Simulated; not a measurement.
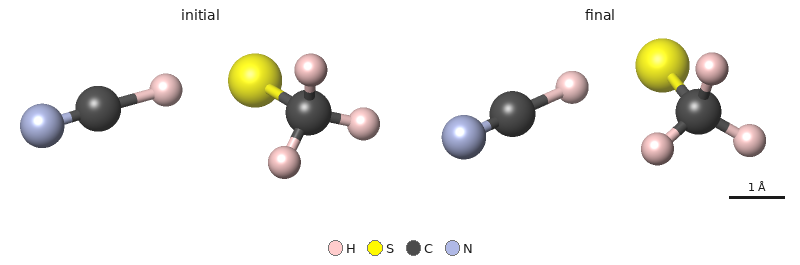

The structure of C2H4NS (multiplicity 2) before (left) and after (right) a constrained relaxation, at one scale.

Style: ball-and-stick. Shown from a free direction.

The reaction that was planned forms H1–C4 and breaks H1–S2 (atoms numbered from 1 in input order).

Method: UKS PBE0-D4/def2-SVP.

The input:
```yaml
crystal:
  periodic: [false, false, false]
  atoms:
    - {symbol: H, position_ang: [-0.676500, -0.130400, 1.103100]}
    - {symbol: S, position_ang: [-0.048000, -1.444400, 0.053900]}
    - {symbol: C, position_ang: [0.608100, -0.412800, -1.266400]}
    - {symbol: C, position_ang: [-0.958600, 0.908600, 1.974600]}
    - {symbol: N, position_ang: [-1.156600, 1.742500, 2.722300]}
    - {symbol: H, position_ang: [-0.208400, -0.035800, -1.878100]}
    - {symbol: H, position_ang: [1.261800, -1.036600, -1.869400]}
    - {symbol: H, position_ang: [1.178200, 0.408900, -0.840100]}
basis:
  gaussian: {orbitals: def2-SVP}
magnetization: {spin_polarized: true, initial_magnetization: 1}
hamiltonian: {xc: pbe0, dispersion: d4}
relax: {f_tol: 0.08, max_steps: 120, escape_saddle: false, constraints: [{distance: [0, 3]}, {distance: [0, 1]}]}
```

> What changed between the two?

The optimiser took 9 steps. The largest move after the best rigid fit is that of H8, 0.55 Å. By element the largest moves are H 0.55 Å, N 0.49 Å, S 0.31 Å, C 0.28 Å. Some distances before and after: C4–N5 1.137 → 1.160 Å, C3–H6 1.088 → 1.105 Å, S2–C3 1.799 → 1.782 Å, C3–H7 1.086 → 1.099 Å. Among the angles between lasting bonds that change: S2–C3–H7 107.3° → 110.7°, S2–C3–H6 109.7° → 106.8°, H6–C3–H8 110.6° → 108.3°.

Time and hardware: the PBE0-D4/def2-SVP run behind this (8 atoms in its input) needed 13 s (wall time) on 4 threads (processor not recorded). The program was a development build.
